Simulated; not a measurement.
# Simulated STM of Cr monolayer on Ni(111), started antiferromagnetic

Aim: Tersoff-Hamann images and vacuum spectra of Cr monolayer on Ni(111), started antiferromagnetic.

Calculated with an electronic-structure code; plane-wave DFT, PBE, built-in PAW, in the first sound run; inputs show where later runs differ.

## Step 1: Set-up

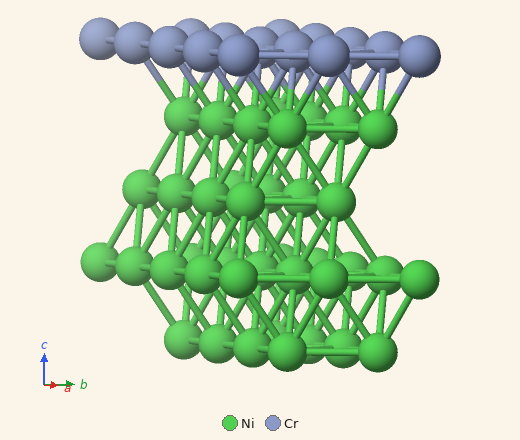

Start, viewed from the side, with the c axis up; nickel green, chromium light blue. 2×2×1 cells are drawn. Some periodic images of atoms are drawn too.

The cell holds 10 atoms: 8 Ni and 2 Cr. Its edges and angles: a = 4.978 Å, b = 2.489 Å, c = 25.129 Å, α = 90.0°, β = 90.0°, γ = 60.0°. Vacuum lies along c.

## Step 2: Relaxation

The structure is relaxed first, because levels and dipoles at a surface follow the positions of the outer atoms.

Input file input.yaml:

```yaml
crystal:
  lattice:
    - [4.9780317396, 0.0, 0.0]
    - [1.2445079349, 2.1555509736, 0.0]
    - [0.0, 0.0, 25.1290917902]
  atoms:
    - { symbol: Ni, position: [0.33333333, 0.66666667, 0.3382533707], spin: 0.7 }
    - { symbol: Ni, position: [0.83333333, 0.66666667, 0.3382533707], spin: 0.7 }
    - { symbol: Ni, position: [0.0, 0.0, 0.4191266853], spin: 0.7 }
    - { symbol: Ni, position: [0.5, 0.0, 0.4191266853], spin: 0.7 }
    - { symbol: Ni, position: [0.16666667, 0.33333333, 0.5], spin: 0.7 }
    - { symbol: Ni, position: [0.66666667, 0.33333333, 0.5], spin: 0.7 }
    - { symbol: Ni, position: [0.33333333, 0.66666667, 0.5808733147], spin: 0.7 }
    - { symbol: Ni, position: [0.83333333, 0.66666667, 0.5808733147], spin: 0.7 }
    - { symbol: Cr, position: [0.0, 0.0, 0.6617466293], spin: 3.0 }
    - { symbol: Cr, position: [0.5, 0.0, 0.6617466293], spin: -3.0 }
magnetization:
  spin_polarized: true
kpoints:
  mp_grid: { grid: [7, 13, 1] }
hamiltonian:
  xc: pbe
scf:
  occupations: { method: fermi_dirac, width: 0.1 }
  convergence: { dr2_threshold: 1.0e-08 }
efield:
  axis: 3
  dipole_correction: true
  ramp_position: 0.97
  ramp_width: 0.06
relax:
  f_tol: 0.015
  max_steps: 90
  constraints: [{ sites: [0, 1, 2, 3] }]
output:
  write_potential: true
  write_density: true
  volumetric_format: npy
```

Launch:

```bash
$ dft run input.yaml --threads 8 --pin off --max-ram 12288MiB --backend cpu --events-out ev --progress --plain --runs-dir out
```

Numbers of over 12 decimals in the logs are rounded to 6 here.

The log of the run:

```text
Warning: crystal.symmetry: narrowed to the stabiliser of the k-point mesh — unitary ops 2 → 1; excluded 1 operation that carries a point of the 7×13×1 mesh (shift [0, 0, 0]) off the mesh (the run samples exactly the mesh kpoints.mp_grid names, as under crystal.symmetry.detect: false, and its converged state has the mesh's symmetry, not the crystal's; ε∞, the Born charges and the force constants of a linear response (`dielectric:` by the response, `phonons.method: dfpt`) are averaged over those of the crystal's operations that the state keeps within a tolerance, where `mesh_tensors`, `unaveraged_element` or `gamma_mean_max_change_ev_ang2` stands beside them; [rest of the remark cut]
Engine: dft, aarch64-unknown-linux-gnu
Pseudopotentials: kind: paw
Pseudopotential: Ni, paw, valence charge 18, recommended cutoff 420 eV (normal), Ni.paw
Pseudopotential: Cr, paw, valence charge 14, recommended cutoff 420 eV (normal), Cr.paw
Functional definition: PBE
  parameter kappa = 0.804
  parameter beta = 0.066725
  exchange = pbe_x(kappa = kappa, mu = beta*pi^2/3)
  correlation = pbe_c(beta = beta)
Crystal: 10 atoms, lattice volume = 269.645 Å³
Basis set: ecut = 420 eV, 5193 PW (Γ), exchange–correlation on 72×36×360 points (8 copies of the dense FFT grid, shifted against one another)
Bands: 111, of which v1, the nominal top of the filled ones, is band 86 counted from 1 (85 counted from 0)
Symmetry: 1 space group operations
k-points: 46 of 91 (time reversal used)
Non-local potential: Ni, projectors of the file, l = 0: 3, l = 1: 2, l = 2: 3, l = 3: 1
Non-local potential: Cr, projectors of the file, l = 0: 3, l = 1: 2, l = 2: 3, l = 3: 1
PAW form: soft (Blöchl's): semilocal exchange-correlation on the pseudo side does not see the compensation charge
PAW one-centre angular grid: Ni, 590 points (default); XC on 64 Gauss nodes
PAW one-centre angular grid: Cr, 590 points (default); XC on 64 Gauss nodes
Initial density: superposition of atomic densities (neutral atoms: chi_scale 0, normalization atom)
Starting moments: Σ|m| = 11.6 μB on 10 of 10 sites
Initial wavefunctions: pseudopotential atomic-orbital guess
Functional: x = pbe(κ = 0.804, μ = 0.219515), c = pbe(β = 0.066725)
SCF iter   1: F=—  HF=-53463.618366 eV  |F-HF|=—  |Δ(HF+E_count)|=         —  Δρ=4.01e-2 (↑3.55e-2 ↓4.01e-2)  dr2=3.36e1  dr2_m=7.20e-1  M=5.290 μB ∫|m|=10.113 μB  β_m=1.00  ethr=3.10e-3  p=-0.000 e·Å  D=-1.60e-7 V/Å  ΔV_dip=0.00 eV  dr2_dipole=5.66e0  V_vac-E_F(+/−)=7.06/7.06 eV  ⟨swp⟩=8.5  Hψ=48799  notcnv=0  defer=498
Mixer restart at iter 1: flushing history
efield: sawtooth ramp at fractional position 0.9700 (set: `efield.ramp_position`, or a place that a band, a saddle search or an elastic batch's reference lends), width 0.0600; the density the first Hamiltonian is built on has a dipole p = -0.000 e·Å; the dipole correction subtracts the counter field D = -1.60e-7 V/Å, which shifts the + side's vacuum level by +0.00 eV against the − side's; the planar-averaged density in the ramp window peaks in size at 7.5e-6 e/Å³
preconditioner: auto → LDOS  [metal: Δε(μ)=0.000 eV  Ē_g=7.075 eV  σ=0.100 eV  W_gap=0.00  n_scr=56 (ndim 8)  ℏωp=21.7 eV  f_vac=0.541  D(μ)=18.01/eV (n_scr^D=204)]
spin=Collinear: LDOS preconditioning applied to the charge; magnetization (m = ρ↑ − ρ↓) channel mixes plain (no charge-response kernel on spin).
SCF iter   2: F=—  HF=-53462.474069 eV  |F-HF|=—  |Δ(HF+E_count)|=    1.14e0  Δρ=2.19e-2 (↑2.19e-2 ↓2.10e-2)  dr2=7.74e0  dr2_m=4.46e-2  M=5.088 μB ∫|m|=10.351 μB  β_m=0.33  ethr=3.10e-3  p=-0.007 e·Å  D=-4.55e-3 V/Å  ΔV_dip=0.11 eV  dr2_dipole=1.34e0  V_vac-E_F(+/−)=6.47/6.36 eV  ⟨swp⟩=3.0  Hψ=20412  notcnv=0  defer=830
density mixer auto → msr1: a metal under ldos (density of states about μ 3.53 of a free-electron gas's, 56 screened modes)
SCF iter   3: F=—  HF=-53466.214916 eV  |F-HF|=—  |Δ(HF+E_count)|=    3.74e0  Δρ=8.58e-3 (↑8.46e-3 ↓8.58e-3)  dr2=8.53e-1  dr2_m=7.90e-2  M=5.030 μB ∫|m|=10.389 μB  β_m=0.37  ethr=3.10e-3  p=-0.010 e·Å  D=-6.86e-3 V/Å  ΔV_dip=0.17 eV  dr2_dipole=1.60e-1  V_vac-E_F(+/−)=6.01/5.84 eV  ⟨swp⟩=2.5  Hψ=16110  notcnv=0  defer=822
SCF iter   4: F=—  HF=-53468.306956 eV  |F-HF|=—  |Δ(HF+E_count)|=    2.09e0  Δρ=9.43e-3 (↑6.01e-3 ↓9.43e-3)  dr2=2.97e-1  dr2_m=5.35e-2  M=4.860 μB ∫|m|=10.212 μB  β_m=0.52  ethr=4.96e-4  p=-0.005 e·Å  D=-3.29e-3 V/Å  ΔV_dip=0.08 eV  dr2_dipole=8.76e-3  V_vac-E_F(+/−)=5.60/5.52 eV  ⟨swp⟩=2.3  Hψ=16050  notcnv=0  defer=824
SCF iter   5: F=—  HF=-53469.745869 eV  |F-HF|=—  |Δ(HF+E_count)|=         —  Δρ=2.14e-2 (↑2.14e-2 ↓2.13e-2)  dr2=5.25e-1  dr2_m=1.10e0  M=4.432 μB ∫|m|=8.402 μB  β_m=1.00  ethr=1.73e-4  p=-0.004 e·Å  D=-2.86e-3 V/Å  ΔV_dip=0.07 eV  dr2_dipole=2.15e-1  V_vac-E_F(+/−)=5.22/5.15 eV  ⟨swp⟩=3.2  Hψ=20614  notcnv=0  defer=819  κ⁻¹=3.3e-3(r=3)
SCF iter   6: F=—  HF=-53470.994229 eV  |F-HF|=—  |Δ(HF+E_count)|=    1.25e0  Δρ=2.72e-2 (↑2.40e-2 ↓2.72e-2)  dr2=4.99e1  dr2_m=1.71e-1  M=5.187 μB ∫|m|=9.084 μB  β_m=0.52  ethr=2.91e-5  p=0.018 e·Å  D=1.20e-2 V/Å  ΔV_dip=-0.30 eV  dr2_dipole=1.78e1  V_vac-E_F(+/−)=4.35/4.65 eV  ⟨swp⟩=4.3  Hψ=28769  notcnv=0  defer=813
SCF iter   7: F=—  HF=-53465.832994 eV  |F-HF|=—  |Δ(HF+E_count)|=    5.16e0  Δρ=2.00e-2 (↑1.46e-2 ↓2.00e-2)  dr2=2.89e0  dr2_m=4.42e-1  M=5.143 μB ∫|m|=8.126 μB  β_m=0.55  ethr=2.91e-5  p=0.001 e·Å  D=6.67e-4 V/Å  ΔV_dip=-0.02 eV  dr2_dipole=9.36e-1  V_vac-E_F(+/−)=5.63/5.65 eV  ⟨swp⟩=4.4  Hψ=33175  notcnv=0  defer=800
SCF iter   8: F=—  HF=-53468.536644 eV  |F-HF|=—  |Δ(HF+E_count)|=    2.70e0  Δρ=1.22e-2 (↑1.15e-2 ↓1.22e-2)  dr2=5.51e-1  dr2_m=1.88e-1  M=4.442 μB ∫|m|=7.585 μB  β_m=0.58  ethr=2.91e-5  p=-0.014 e·Å  D=-9.21e-3 V/Å  ΔV_dip=0.23 eV  dr2_dipole=4.73e-2  V_vac-E_F(+/−)=5.63/5.40 eV  ⟨swp⟩=3.1  Hψ=25127  notcnv=0  defer=774
SCF iter   9: F=—  HF=-53469.594478 eV  |F-HF|=—  |Δ(HF+E_count)|=    1.06e0  Δρ=1.40e-2 (↑7.16e-3 ↓1.40e-2)  dr2=4.36e-1  dr2_m=1.75e-1  M=4.020 μB ∫|m|=7.478 μB  β_m=0.61  ethr=2.91e-5  p=-0.012 e·Å  D=-8.37e-3 V/Å  ΔV_dip=0.21 eV  dr2_dipole=2.00e-2  V_vac-E_F(+/−)=5.48/5.27 eV  ⟨swp⟩=3.0  Hψ=22972  notcnv=0  defer=774
SCF iter  10: F=—  HF=-53469.764685 eV  |F-HF|=—  |Δ(HF+E_count)|=   1.70e-1  Δρ=9.10e-3 (↑6.24e-3 ↓9.10e-3)  dr2=2.77e-1  dr2_m=7.32e-2  M=3.887 μB ∫|m|=7.513 μB  β_m=0.56  ethr=2.91e-5  p=-0.016 e·Å  D=-1.09e-2 V/Å  ΔV_dip=0.27 eV  dr2_dipole=2.21e-3  V_vac-E_F(+/−)=5.37/5.10 eV  ⟨swp⟩=3.0  Hψ=23218  notcnv=0  defer=802
[...]
SCF iter   1: F=—  HF=-53469.745057 eV  |F-HF|=—  |Δ(HF+E_count)|=         —  Δρ=1.64e-5 (↑1.32e-5 ↓1.64e-5)  dr2=1.40e-7  dr2_m=4.94e-7  M=3.701 μB ∫|m|=7.299 μB  β_m=1.00  ethr=8.29e-10  p=-0.017 e·Å  D=-1.13e-2 V/Å  ΔV_dip=0.29 eV  dr2_dipole=1.52e-11  V_vac-E_F(+/−)=5.35/5.07 eV  ⟨swp⟩=3.0  Hψ=22105  notcnv=0  defer=829
efield: sawtooth ramp at fractional position 0.9700 (set: `efield.ramp_position`, or a place that a band, a saddle search or an elastic batch's reference lends), width 0.0600; the density the first Hamiltonian is built on has a dipole p = -0.017 e·Å; the dipole correction subtracts the counter field D = -1.13e-2 V/Å, which shifts the + side's vacuum level by +0.29 eV against the − side's; the planar-averaged density in the ramp window peaks in size at 5.6e-6 e/Å³
spin=Collinear: LDOS preconditioning applied to the charge; magnetization (m = ρ↑ − ρ↓) channel mixes plain (no charge-response kernel on spin).
SCF iter   2: F=—  HF=-53469.745057 eV  |F-HF|=—  |Δ(HF+E_count)|=   2.25e-7  Δρ=3.47e-6 (↑3.01e-6 ↓3.47e-6)  dr2=3.98e-8  dr2_m=5.62e-9  M=3.701 μB ∫|m|=7.299 μB  β_m=0.31  ethr=8.12e-11  p=-0.017 e·Å  D=-1.13e-2 V/Å  ΔV_dip=0.29 eV  dr2_dipole=1.93e-11  V_vac-E_F(+/−)=5.35/5.07 eV  ⟨swp⟩=2.0  Hψ=19409  notcnv=0  defer=829
density mixer auto → msr1: a metal under ldos (density of states about μ 3.56 of a free-electron gas's, 56 screened modes)
SCF iter   3: F=—  HF=-53469.745057 eV  |F-HF|=—  |Δ(HF+E_count)|=   3.41e-9  Δρ=2.35e-6 (↑2.35e-6 ↓2.24e-6)  dr2=1.28e-8  dr2_m=5.32e-9  M=3.701 μB ∫|m|=7.299 μB  β_m=0.63  ethr=2.32e-11  p=-0.017 e·Å  D=-1.13e-2 V/Å  ΔV_dip=0.29 eV  dr2_dipole=3.54e-10  V_vac-E_F(+/−)=5.35/5.07 eV  ⟨swp⟩=1.4  Hψ=10910  notcnv=0  defer=829
SCF iter   4: F=—  HF=-53469.745057 eV  |F-HF|=—  |Δ(HF+E_count)|=   5.89e-9  Δρ=6.48e-7 (↑6.48e-7 ↓5.94e-7)  dr2=1.01e-8  dr2_m=2.89e-10  M=3.701 μB ∫|m|=7.299 μB  β_m=0.62  ethr=7.44e-12  p=-0.017 e·Å  D=-1.13e-2 V/Å  ΔV_dip=0.29 eV  dr2_dipole=2.06e-9  V_vac-E_F(+/−)=5.35/5.07 eV  ⟨swp⟩=2.2  Hψ=18538  notcnv=0  defer=829
SCF iter   5: F=—  HF=-53469.745057 eV  |F-HF|=—  |Δ(HF+E_count)|=   2.68e-9  Δρ=4.53e-7 (↑4.14e-7 ↓4.53e-7)  dr2=2.40e-9  dr2_m=7.69e-11  M=3.701 μB ∫|m|=7.299 μB  β_m=0.59  ethr=5.89e-12  p=-0.017 e·Å  D=-1.13e-2 V/Å  ΔV_dip=0.29 eV  dr2_dipole=7.30e-10  V_vac-E_F(+/−)=5.35/5.07 eV  ⟨swp⟩=2.1  Hψ=13698  notcnv=0  defer=829
SCF iter   6: F=—  HF=-53469.745057 eV  |F-HF|=—  |Δ(HF+E_count)|=  4.80e-10  Δρ=1.02e-6 (↑5.82e-7 ↓1.02e-6)  dr2=3.20e-8  dr2_m=3.11e-10  M=3.701 μB ∫|m|=7.299 μB  β_m=0.54  ethr=1.40e-12  p=-0.017 e·Å  D=-1.13e-2 V/Å  ΔV_dip=0.29 eV  dr2_dipole=8.38e-9  V_vac-E_F(+/−)=5.35/5.07 eV  ⟨swp⟩=2.6  Hψ=17137  notcnv=0  defer=829
SCF iter   7: F=-53469.745057 eV  HF=-53469.745057 eV  |F-HF|=7.13e-10  |Δ(HF+E_count)|=  1.46e-10  Δρ=3.17e-7 (↑1.74e-7 ↓3.17e-7)  dr2=9.08e-10  dr2_m=2.01e-11  M=3.701 μB ∫|m|=7.299 μB  ethr=1.40e-12  p=-0.017 e·Å  D=-1.13e-2 V/Å  ΔV_dip=0.29 eV  dr2_dipole=3.54e-12  V_vac-E_F(+/−)=5.35/5.07 eV  ⟨swp⟩=6.1  Hψ=56079  notcnv=0
SCF 6 converged in 7 iterations: F = -53469.745057 eV  dr2 = 9.08e-10
relax step   6: F+E_penalty+E_count = -53469.74505703 eV  Δ(F+E_penalty+E_count) = -1.406e-7 eV  max|allowed force component| = 2.723e-4 eV/Å  Δτ_max = 0.0001 Å  (7 SCF iters, accepted)
NSCF: frozen V_eff on 46 k-points
the band table was solved once a step of the walk had ended and its energy, with any forces and stress, was formed, with the checks that follow a solve (52979 applications of the Hamiltonian). They found nothing against the state; the energy, forces and stress were not computed again (output.eigenvalues in the input reference)
WARN: The output density's exchange-correlation potential varies sharply where the density is thin. Do not read a vacuum level from v_tot or v_xc, or from such a field of the output density. On a cell that repeats whose density bears no net charge and no dipole along the vacuum's axis use v_es (v_loc + v_h of the components); under efield.dipole_correction with no amplitude use v_es + v_field, which holds any externa [...]
SCF converged after 7 iterations
Magnetization: 3.7007 μB (87.8503 up, 84.1497 down)
Absolute magnetization: 7.3126 μB (∫|ρ↑−ρ↓|, with the PAW one-centre terms)
Spin contamination: 1.0881 ħ² per cell (⟨S²⟩ above its minimum at these occupations)
Per-site moments (μB) at R_I (Å): [(0.722443, 1.026719), (0.711968, 1.026719), (0.705115, 1.025326), (0.697262, 1.024489), (0.549530, 1.025788), (0.504273, 1.024489), (0.060155, 1.022468), (0.118123, 1.021056), (1.218916, 1.021056), (-1.325360, 1.022531)]
Free energy (F): -53469.745057 eV
Harris-Foulkes:  -53469.745057 eV  (|F-HF|=7.13e-10)
Internal energy: -53469.213539 eV  (E = F + TS)
E sigma→0 (E₀):  -53469.479298 eV
Entropy (-TS):   -0.531518 eV (-53.152 meV/atom)
Fermi energy:    4.528453 eV
Dipole field:    D = -0.011340 V/Å  (p = -0.016898 e·Å, saw-weighted, corrected)
Work function:   Φ+ = 5.3539 eV   Φ− = 5.0689 eV
Levels:          The Fermi level and band energies are counted from a zero that moves with the ramp; work functions are not
--- Per-component energies (eV) ---
  E_band       = -4921.631913
  E_kinetic    = 2940.568903
  E_local      = -418963.336845  (includes V_loc(G=0)·N_el)
  E_nonlocal   = 5250.242544
  E_hartree    = 205883.614044
  E_xc         = -953.101543
  E_vxc        = -1224.702675  (∫ρ·V_xc dr)
  E_paw        = -15433.710972  (= ΣΔE_a)
  E_vpaw       = -4691.294591  (= ΣTr[D̂ρ^β])
  E_aug_tail   = 0.005168  (compensation charges beyond the density's cutoff)
  E_efield     = 0.000096  (sawtooth field / dipole correction)
  E_vefield    = -0.346152  (∫n·V_field dr)
  E_ewald      = 167806.505067
  E_smearing   = -0.531518  (= −TS)
  E_closure    = 0.000000  (closes the sum)
  Σ components = -53469.745057   (vs F -53469.745057, Δ=0.00e0)
--- Forces (eV/Å), atoms counted from 1 ---
  atom   1  Ni    -0.00352791     0.00135269     0.15696182
  atom   2  Ni     0.00368362    -0.00190813     0.15108864
  atom   3  Ni     0.00773053    -0.00417933    -0.15090307
  atom   4  Ni    -0.00789174     0.00473181    -0.15712745
  atom   5  Ni    -0.00002051     0.00001372    -0.00003926
  atom   6  Ni    -0.00001491     0.00000791     0.00003859
  atom   7  Ni     0.00000491     0.00000162    -0.00004726
  atom   8  Ni     0.00003377    -0.00001730    -0.00000048
  atom   9  Cr    -0.00027067     0.00007897     0.00004606
  atom  10  Cr     0.00027225    -0.00008185    -0.00001607
  max |Σ_I F_I| component: 1.52e-6 eV/Å
--- Band table (eV; the first three rows and the last of 92) ---
  k-point 0 ↑: bands = [... 82 lower, 3.9165, 3.9511, 4.1044, 4.1277, 4.1393, 4.3123, 4.4270, 4.5834, ... 21 higher]
  k-point 1 ↑: bands = [... 82 lower, 3.9095, 3.9314, 4.0049, 4.0251, 4.1542, 4.1891, 4.3898, 4.6834, ... 21 higher]
  k-point 2 ↑: bands = [... 82 lower, 3.8594, 3.9204, 3.9334, 3.9958, 4.0392, 4.1438, 4.6317, 4.9437, ... 21 higher]
  k-point 45 ↓: bands = [... 82 lower, 4.0707, 4.0985, 4.1679, 4.2564, 4.2847, 4.3183, 4.5291, 4.5850, ... 21 higher]
--- Relaxed structure (6 steps of the walk, 6 accepted, 0 SCFs on fresh bases) ---
  F+E_penalty+E_count = -53469.74505703 eV   max|allowed force component| = 2.723e-4 eV/Å
  atoms:
    - { symbol: Ni, position: [0.33333333, 0.66666667, 0.338253] }
    - { symbol: Ni, position: [0.833333, 0.666667, 0.338253] }
    - { symbol: Ni, position: [0.0, 0.0, 0.419127] }
    - { symbol: Ni, position: [0.5, 0.0, 0.419127] }
    - { symbol: Ni, position: [0.166224, 0.334081, 0.499935] }
    - { symbol: Ni, position: [0.666222, 0.334072, 0.499781] }
    - { symbol: Ni, position: [0.333112, 0.667262, 0.582480] }
    - { symbol: Ni, position: [0.833699, 0.666653, 0.582278] }
    - { symbol: Cr, position: [-0.00203846, 0.00238814, 0.662627] }
    - { symbol: Cr, position: [0.497946, 0.0024854, 0.662972] }
```

Elapsed: 12 min, on 8 threads of Arm Neoverse N1, shared host; peak memory 3 GiB; 1.5 h of CPU time.

Relaxation path:

```tsv
step	energy less that of the first step (eV)	largest force component (eV/Å)
1	0.0000	0.2550
2	-0.0056	0.1634
3	-0.0091	0.0121
4	-0.0091	0.0011
5	-0.0091	0.0005
6	-0.0091	0.0003
```

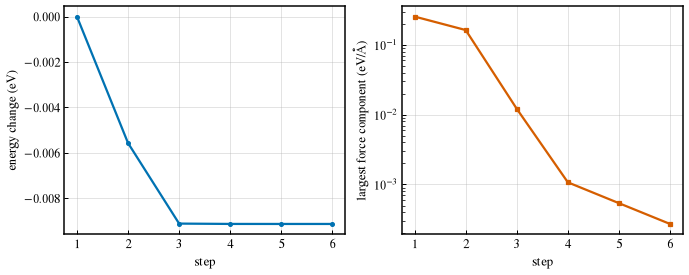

Energy and largest force along the relaxation.

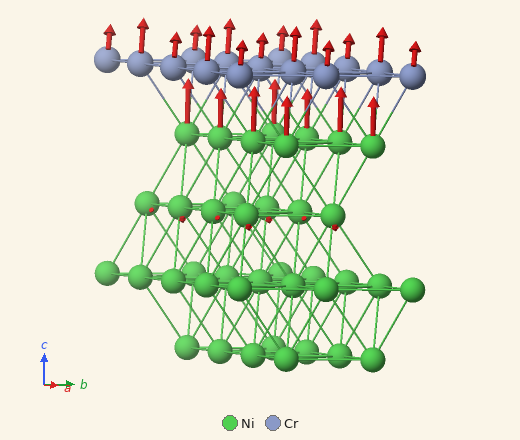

Displacements in the relaxation, exaggerated; the longest in the cell stands for 0.04 Å. 2×2×1 cells are drawn. Some periodic images of atoms are drawn too.

The atoms that moved most (Å):

```tsv
atom	dx	dy	dz	length
Ni7	0.000	0.001	0.040	0.040
Ni8	0.002	0.000	0.035	0.035
Cr10	-0.007	0.005	0.031	0.032
Cr9	-0.007	0.005	0.022	0.024
Ni6	-0.001	0.002	-0.005	0.006
```

The relaxed structure:

```cif
data_structure
_symmetry_space_group_name_H-M 'P 1'
_symmetry_Int_Tables_number 1
_cell_length_a 4.9780
_cell_length_b 2.4890
_cell_length_c 25.1291
_cell_angle_alpha 90.000
_cell_angle_beta 90.000
_cell_angle_gamma 60.000
_cell_volume 269.65
loop_
_atom_site_label
_atom_site_type_symbol
_atom_site_fract_x
_atom_site_fract_y
_atom_site_fract_z
_atom_site_occupancy
Ni1 Ni 0.33333 0.66667 0.33825 1
Ni2 Ni 0.83333 0.66667 0.33825 1
Ni3 Ni 0.00000 0.00000 0.41913 1
Ni4 Ni 0.50000 0.00000 0.41913 1
Ni5 Ni 0.16622 0.33408 0.49994 1
Ni6 Ni 0.66622 0.33407 0.49978 1
Ni7 Ni 0.33311 0.66726 0.58248 1
Ni8 Ni 0.83370 0.66665 0.58228 1
Cr9 Cr 0.99796 0.00239 0.66263 1
Cr10 Cr 0.49795 0.00249 0.66297 1
```

This step gave:

- energy at zero smearing: -53469.4793 eV
- total moment: 3.701 μB
- work function, upper face: 5.354 eV
- work function, lower face: 5.069 eV
- dipole along the normal: -0.01690 e·Å
- step between the vacuum levels: 0.2850 eV

Site moment by atom:

```tsv
atom	site moment (μB)
Ni1	0.72
Ni2	0.71
Ni3	0.71
Ni4	0.70
Ni5	0.55
Ni6	0.50
Ni7	0.06
Ni8	0.12
Cr9	1.22
Cr10	-1.33
```

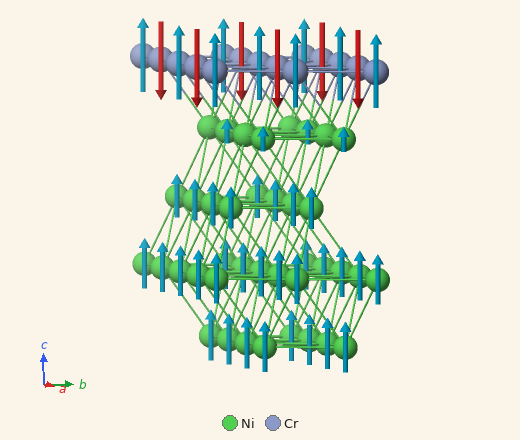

Site moment as arrows, the longest 1.33 μB. Up and down stand for the sign. Arrows give size and sign along the axis of quantisation, drawn up and down the page. Each arrow also spans its atom, so small moments look longer than they are. The two directions have two colours. 2×2×1 cells are drawn. Some periodic images of atoms are drawn too.

The relaxation took 6 steps and lowered the energy by 0.0091 eV; the largest force on the free atoms ends at 2.7e-4 eV/Å.

The work function of the upper face is 5.35 eV.

(Continued in part 2 of 3.)

[Logs are printed without paths, hosts, clocks, repeated set-up lines and the standing remarks that a program may print on its own settings, such as how far it seeks lower states.]

[Hosts, paths, dates, database ids (printed as entryN), source tags and the programs' standing remarks are cut or masked in the printed files.]
